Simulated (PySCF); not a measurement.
# BF2GeH3: the cost of one run

Computed with PySCF 2.14.0, with density-fitted response routines of our own, on a single molecule in the gas phase. Atoms count from 0, in the outputs and in this text.

## 1. The starting structure

7 atoms, charge 0, multiplicity 1; geometry from: GFN2-xTB. The atoms were then displaced at random by about 0.01 Å, so the start is not that level's minimum.

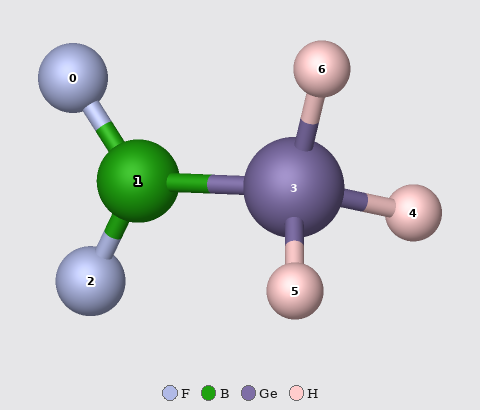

As it starts; fluorine light blue, boron green, germanium purple, hydrogen pink, atoms numbered.

## 2. Geometry optimisation at PBE0-D3(BJ)/def2-SVP

The job: settings as JSON, then the geometry in Å.

```
{"job": {"xc": "PBE0", "basis": "def2-SVP", "d3": "d3bj", "grid": 1, "shake": 0.01, "kind": "geom"}, "charge": 0, "multiplicity": 1}
F      1.847690     1.222200    -0.178170
B      1.184780     0.094850    -0.149560
F      1.960500    -0.944870    -0.281840
Ge    -0.774400    -0.053420     0.082580
H     -1.202460    -0.627460     1.397720
H     -1.458440    -0.957730    -0.904770
H     -1.523720     1.237330    -0.015870
```

Run with:

```console
OMP_NUM_THREADS=1 python probes_run.py task.json out
```

This one command runs all jobs of the session in turn.

Q: Estimate the wall time and peak memory of this first job on 1 thread of Arm Neoverse V1, shared host.

About 17 s, with a peak of 0.36 GiB.
